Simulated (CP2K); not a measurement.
# GFN2-xTB run of CH4BClS (SMILES CB(S)Cl)

Aim: the vertical electron affinity of CH4BClS at GFN2-xTB, from 2 runs. The job is set up through an ASE script.

Program for the calculation: CP2K 2026.2.

2 further runs of the same task are left out: 2 set aside as unsound or not needed.

## Step 1: The structure to begin with

CH4BClS: 8 atoms, total charge 0, spin state singlet. SMILES: `CB(S)Cl`. The coordinates come from a GFN2-xTB relaxation. This is one conformer, not always the lowest.

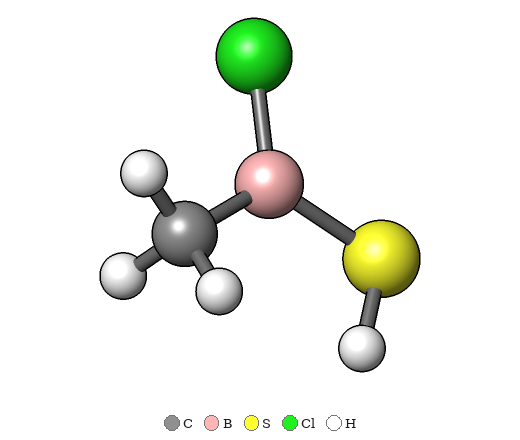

Viewed from a chosen angle; carbon grey, boron pink, sulfur yellow, chlorine green, hydrogen white.

## Step 2: Energy and gradient at GFN2-xTB

File job.py:

```python
import numpy as np
from ase import Atoms
from ase.calculators.cp2k import CP2K

atoms = Atoms(['C', 'B', 'S', 'Cl', 'H', 'H', 'H', 'H'],
              positions=[(-0.006120, 0.909440, 0.001860),
                         (-0.239630, -0.584990, -0.464510),
                         (0.339250, -1.981680, 0.502730),
                         (-1.106640, -0.926400, -1.910050),
                         (0.924050, 1.047310, 0.549840),
                         (-0.009620, 1.605580, -0.832650),
                         (-0.810330, 1.223000, 0.668380),
                         (0.909040, -1.292260, 1.484390)])
atoms.set_cell([10.0, 11.6, 11.4])
atoms.center()
cp2k_input = """
&FORCE_EVAL
    METHOD QUICKSTEP
    &DFT
        CHARGE 0
        MULTIPLICITY 1
        # Quickstep
        &QS
            METHOD XTB
            EPS_DEFAULT 1.0E-10
            &XTB
                GFN_TYPE TBLITE
                &TBLITE
                    METHOD GFN2
                &END TBLITE
                CHECK_ATOMIC_CHARGES F
            &END XTB
        &END QS
        # no periodic images
        &POISSON
            PERIODIC NONE
            POISSON_SOLVER ANALYTIC
        &END POISSON
        &SCF
            SCF_GUESS ATOMIC
            EPS_SCF 1.0E-06
            MAX_SCF 150
            ADDED_MOS 8
            &DIAGONALIZATION
                ALGORITHM STANDARD
            &END DIAGONALIZATION
            &MIXING
                METHOD DIRECT_P_MIXING
                ALPHA 0.4
            &END MIXING
            &SMEAR ON
                METHOD FERMI_DIRAC
                ELECTRONIC_TEMPERATURE [K] 300
            &END SMEAR
        &END SCF
        &PRINT
            &MOMENTS
                PERIODIC F
                REFERENCE COM
                MAX_MOMENT 1
            &END MOMENTS
            &MO ON
                ENERGIES T
                OCCUPATION_NUMBERS T
                NDIGITS 6
                &EACH
                    QS_SCF 0
                &END EACH
                ADD_LAST NUMERIC
            &END MO
            &HIRSHFELD OFF
            &END HIRSHFELD
        &END PRINT
    &END DFT
    &SUBSYS
    &END SUBSYS
&END FORCE_EVAL
"""
calc = CP2K(command="cp2k.psmp -s", label="gas", inp=cp2k_input, basis_set=None, basis_set_file=None, potential_file=None, pseudo_potential=None, xc=None, cutoff=None, max_scf=None, charge=None, uks=False,
            force_eval_method=None, print_level="LOW", poisson_solver=None, stress_tensor=False)
atoms.calc = calc
e = atoms.get_potential_energy()
f = atoms.get_forces()
print(f"energy = {e:.6f} eV")
print("forces (eV/angstrom):")
for s, v in zip(atoms.get_chemical_symbols(), f):
    print(f"{s:2s} {v[0]:10.5f} {v[1]:10.5f} {v[2]:10.5f}")
```

Started as:

```sh
$ OMP_NUM_THREADS=1 python job.py
```

The log of the run:

```text
energy = -360.766505 eV
forces (eV/angstrom):
C     0.00637   -0.00923    0.00727
B    -0.01192    0.01537   -0.00680
S     0.00122   -0.02775   -0.00116
Cl   -0.00006    0.00363   -0.00730
H     0.00263   -0.00718    0.00207
H    -0.00172    0.01055   -0.01849
H    -0.00681    0.00042    0.00795
H     0.01029    0.01419    0.01646
```

gas.out:

```text
CP2K| version string:                                       CP2K version 2026.2
 CP2K| Input file name                                                   gas.inp

 GLOBAL| Basis set file name                                           BASIS_SET
 GLOBAL| Potential file name                                           POTENTIAL
 GLOBAL| Coordinate file name                                      __STD_INPUT__
 GLOBAL| Method name                                                        CP2K
 GLOBAL| Project name                                                        gas
 GLOBAL| Run type                                                   ENERGY_FORCE
 GLOBAL| FFT library                                                       FFTW3
 GLOBAL| Diagonalization library                                       ScaLAPACK
 GLOBAL| Global print level                                                  LOW
 GLOBAL| Total number of message passing processes                             1
 GLOBAL| Number of threads for this process                                    1
 GLOBAL| CPU model name                                                  UNKNOWN

 GENERATE|  Preliminary Number of Bonds generated:                             0
 GENERATE|  Achieved consistency in connectivity generation.

 *** WARNING in qs_kind_types.F:2330 :: Information provided in the input ***
 *** file regarding BASIS for KIND <C> will be ignored!                   ***

 *** WARNING in qs_kind_types.F:2330 :: Information provided in the input ***
 *** file regarding BASIS for KIND <B> will be ignored!                   ***

 *** WARNING in qs_kind_types.F:2330 :: Information provided in the input ***
 *** file regarding BASIS for KIND <S> will be ignored!                   ***

 *** WARNING in qs_kind_types.F:2330 :: Information provided in the input ***
 *** file regarding BASIS for KIND <Cl> will be ignored!                  ***

 *** WARNING in qs_kind_types.F:2330 :: Information provided in the input ***
[... 81 lines left out ...]
  *** SCF run converged in    19 steps ***
[... 2 lines left out ...]
  Repulsive potential energy:                                   0.08962116773505
[... 1 line left out ...]
  Self-consistent dispersion energy:                           -0.00454476698614
[... 2 lines left out ...]
  Electronic entropic energy:                                  -0.00000000000000
[... 2 lines left out ...]
  Total energy:                                               -13.25792567219674
[... 2 lines left out ...]
 TB_DIPOLE| Dipole type                                             non-periodic
[... 1 line left out ...]
 TB_DIPOLE| Moment [a.u.]           0.44999901       0.67746487       0.81974715
[... 1 line left out ...]
 TB_DIPOLE| Derivative [a.u.]       0.00000000       0.00000000       0.00000000
[... 13 lines left out ...]
 ENERGY| Total FORCE_EVAL ( QS ) energy [hartree]            -13.257925672196736

 -------------------------------------------------------------------------------
 -                                                                             -
 -                                T I M I N G                                  -
 -                                                                             -
 -------------------------------------------------------------------------------
 SUBROUTINE                       CALLS  ASD         SELF TIME        TOTAL TIME
                                MAXIMUM       AVERAGE  MAXIMUM  AVERAGE  MAXIMUM
 CP2K                                 1  1.0    0.033    0.033    0.082    0.082
 qs_forces                            1  2.0    0.000    0.000    0.039    0.039
 qs_energies                          1  3.0    0.000    0.000    0.036    0.036
 scf_env_do_scf                       1  4.0    0.000    0.000    0.032    0.032
 scf_env_do_scf_inner_loop           19  5.0    0.003    0.003    0.032    0.032
 qs_scf_new_mos                      19  6.0    0.000    0.000    0.022    0.022
 cp_dbcsr_plus_fm_fm_t               21  7.9    0.000    0.000    0.013    0.013
 calculate_dm_sparse                 20  7.0    0.000    0.000    0.012    0.012
 dbcsr_multiply_generic              21  8.9    0.001    0.001    0.010    0.010
 read_input                           1  2.0    0.004    0.004    0.006    0.006
 rebuild_ks_matrix                   20  6.8    0.000    0.000    0.006    0.006
 build_tblite_ks_matrix              20  7.8    0.005    0.005    0.006    0.006
 qs_ks_update_qs_env                 19  6.0    0.000    0.000    0.005    0.005
 make_m2s                            42  9.9    0.000    0.000    0.005    0.005
 copy_dbcsr_to_fm                    39  7.4    0.000    0.000    0.005    0.005
 -------------------------------------------------------------------------------

 -------------------------------------------------------------------------------
```

It took 0.88 s on 1 thread of Arm Neoverse V1, shared host.

## Step 3: The doublet anion at the same level

File run.py:

```python
import numpy as np
from ase import Atoms
from ase.calculators.cp2k import CP2K

atoms = Atoms(['C', 'B', 'S', 'Cl', 'H', 'H', 'H', 'H'],
              positions=[(-0.006120, 0.909440, 0.001860),
                         (-0.239630, -0.584990, -0.464510),
                         (0.339250, -1.981680, 0.502730),
                         (-1.106640, -0.926400, -1.910050),
                         (0.924050, 1.047310, 0.549840),
                         (-0.009620, 1.605580, -0.832650),
                         (-0.810330, 1.223000, 0.668380),
                         (0.909040, -1.292260, 1.484390)])
atoms.set_cell([10.0, 11.6, 11.4])
atoms.center()
inp = """
&FORCE_EVAL
  METHOD Quickstep
  &DFT
    CHARGE -1
    MULTIPLICITY 2
    UKS T
    &QS
      METHOD XTB
      EPS_DEFAULT 1.0E-10
      &XTB
        GFN_TYPE TBLITE
        &TBLITE
          METHOD GFN2
        &END TBLITE
        CHECK_ATOMIC_CHARGES F
      &END XTB
    &END QS
    &POISSON
      PERIODIC NONE
      POISSON_SOLVER ANALYTIC
    &END POISSON
    &SCF
      SCF_GUESS ATOMIC
      EPS_SCF 1.0E-06
      MAX_SCF 150
      ADDED_MOS 4
      &DIAGONALIZATION
        ALGORITHM STANDARD
      &END DIAGONALIZATION
      &MIXING
        METHOD DIRECT_P_MIXING
        ALPHA 0.4
      &END MIXING
      &SMEAR ON
        METHOD FERMI_DIRAC
        ELECTRONIC_TEMPERATURE [K] 300
      &END SMEAR
    &END SCF
    &PRINT
      &MOMENTS
        PERIODIC F
        REFERENCE COM
        MAX_MOMENT 1
      &END MOMENTS
      &MO ON
        ENERGIES T
        OCCUPATION_NUMBERS T
        NDIGITS 6
        &EACH
          QS_SCF 0
        &END EACH
        ADD_LAST NUMERIC
      &END MO
      &HIRSHFELD OFF
      &END HIRSHFELD
    &END PRINT
  &END DFT
  &SUBSYS
  &END SUBSYS
&END FORCE_EVAL
"""
cp2k = CP2K(command="cp2k.psmp -s", label="molecule", inp=inp, basis_set=None, basis_set_file=None, potential_file=None, pseudo_potential=None, xc=None, cutoff=None, max_scf=None, charge=None, uks=False,
            force_eval_method=None, print_level="LOW", poisson_solver=None, stress_tensor=False)
atoms.calc = cp2k
e = atoms.get_potential_energy()
f = atoms.get_forces()
print(f"energy = {e:.6f} eV")
print("forces (eV/angstrom):")
for s, v in zip(atoms.get_chemical_symbols(), f):
    print(f"{s:2s} {v[0]:10.5f} {v[1]:10.5f} {v[2]:10.5f}")
```

Started as:

```sh
$ OMP_NUM_THREADS=1 python run.py
```

The log of the run:

```text
energy = -364.284498 eV
forces (eV/angstrom):
C    -0.21945    0.15246    0.12152
B     0.74705    1.18082    0.34305
S     0.63988   -1.74344    1.26597
Cl   -1.22375   -0.40274   -1.98288
H     0.22197    0.07063    0.12254
H     0.03209    0.17117   -0.16476
H    -0.20466    0.52302    0.37398
H     0.00687    0.04810   -0.07942
```

molecule.out:

```text
CP2K| version string:                                       CP2K version 2026.2
 CP2K| Input file name                                              molecule.inp

 GLOBAL| Basis set file name                                           BASIS_SET
 GLOBAL| Potential file name                                           POTENTIAL
 GLOBAL| Coordinate file name                                      __STD_INPUT__
 GLOBAL| Method name                                                        CP2K
 GLOBAL| Project name                                                   molecule
 GLOBAL| Run type                                                   ENERGY_FORCE
 GLOBAL| FFT library                                                       FFTW3
 GLOBAL| Diagonalization library                                       ScaLAPACK
 GLOBAL| Global print level                                                  LOW
 GLOBAL| Total number of message passing processes                             1
 GLOBAL| Number of threads for this process                                    1
 GLOBAL| CPU model name                                                  UNKNOWN

 GENERATE|  Preliminary Number of Bonds generated:                             0
 GENERATE|  Achieved consistency in connectivity generation.

 *** WARNING in qs_kind_types.F:2330 :: Information provided in the input ***
 *** file regarding BASIS for KIND <C> will be ignored!                   ***

 *** WARNING in qs_kind_types.F:2330 :: Information provided in the input ***
 *** file regarding BASIS for KIND <B> will be ignored!                   ***

 *** WARNING in qs_kind_types.F:2330 :: Information provided in the input ***
 *** file regarding BASIS for KIND <S> will be ignored!                   ***

 *** WARNING in qs_kind_types.F:2330 :: Information provided in the input ***
 *** file regarding BASIS for KIND <Cl> will be ignored!                  ***

 *** WARNING in qs_kind_types.F:2330 :: Information provided in the input ***
[... 87 lines left out ...]
  *** SCF run converged in    17 steps ***
[... 2 lines left out ...]
  Repulsive potential energy:                                   0.08962116773505
[... 1 line left out ...]
  Self-consistent dispersion energy:                           -0.00537880469427
[... 2 lines left out ...]
  Electronic entropic energy:                                  -0.00000035528643
[... 2 lines left out ...]
  Total energy:                                               -13.38720956821778
[... 2 lines left out ...]
 TB_DIPOLE| Dipole type                                             non-periodic
[... 1 line left out ...]
 TB_DIPOLE| Moment [a.u.]           0.15887900       0.23300436       0.22727514
[... 1 line left out ...]
 TB_DIPOLE| Derivative [a.u.]       0.00000000       0.00000000       0.00000000
[... 23 lines left out ...]
 ENERGY| Total FORCE_EVAL ( QS ) energy [hartree]            -13.387209568217784

 -------------------------------------------------------------------------------
 -                                                                             -
 -                                T I M I N G                                  -
 -                                                                             -
 -------------------------------------------------------------------------------
 SUBROUTINE                       CALLS  ASD         SELF TIME        TOTAL TIME
                                MAXIMUM       AVERAGE  MAXIMUM  AVERAGE  MAXIMUM
 CP2K                                 1  1.0    0.032    0.032    0.103    0.103
 qs_forces                            1  2.0    0.000    0.000    0.060    0.060
 qs_energies                          1  3.0    0.000    0.000    0.057    0.057
 scf_env_do_scf                       1  4.0    0.000    0.000    0.052    0.052
 scf_env_do_scf_inner_loop           17  5.0    0.005    0.005    0.052    0.052
 qs_scf_new_mos                      17  6.0    0.000    0.000    0.037    0.037
 cp_dbcsr_plus_fm_fm_t               38  7.9    0.000    0.000    0.022    0.022
 calculate_dm_sparse                 36  7.0    0.000    0.000    0.021    0.021
 dbcsr_multiply_generic              38  8.9    0.001    0.001    0.017    0.017
 make_m2s                            76  9.9    0.001    0.001    0.009    0.009
 rebuild_ks_matrix                   18  6.8    0.000    0.000    0.008    0.008
 build_tblite_ks_matrix              18  7.8    0.007    0.007    0.008    0.008
 copy_dbcsr_to_fm                    68  7.4    0.000    0.000    0.008    0.008
 qs_ks_update_qs_env                 17  6.0    0.000    0.000    0.007    0.007
 qs_diis_b_step                      16  7.0    0.000    0.000    0.007    0.007
 -------------------------------------------------------------------------------

 -------------------------------------------------------------------------------
```

Run time: 0.87 s. Hardware: 1 thread of Arm Neoverse V1, shared host.

## Step 4: Results

At GFN2-xTB:

| quantity | value |
| --- | --- |
| singlet CH4BClS: total energy | -13.25793 Eh |
| singlet CH4BClS: dipole moment (from atomic charges alone) | 2.94 D |
| singlet CH4BClS: HOMO energy | -11.07 eV |
| singlet CH4BClS: LUMO energy | -6.81 eV |
| singlet CH4BClS: HOMO–LUMO gap | 4.27 eV |
| doublet anion: total energy | -13.38721 Eh |
| doublet anion: HOMO energy (highest over α and β) | -0.13 eV |
| doublet anion: LUMO energy (lowest over α and β) | 0.45 eV |
| vertical electron affinity (to the doublet anion) | 3.518 eV |

What this shows: At fixed nuclei the extra electron is bound by 3.52 eV (81 kcal/mol). A minimal valence basis can't be trusted even for the sign of an electron affinity. xTB total energies overstate such differences by several eV unless an empirical shift is taken off; none is applied here. The dipole (singlet CH4BClS) comes from point charges on the atoms alone, without atomic dipoles, so it is partial.
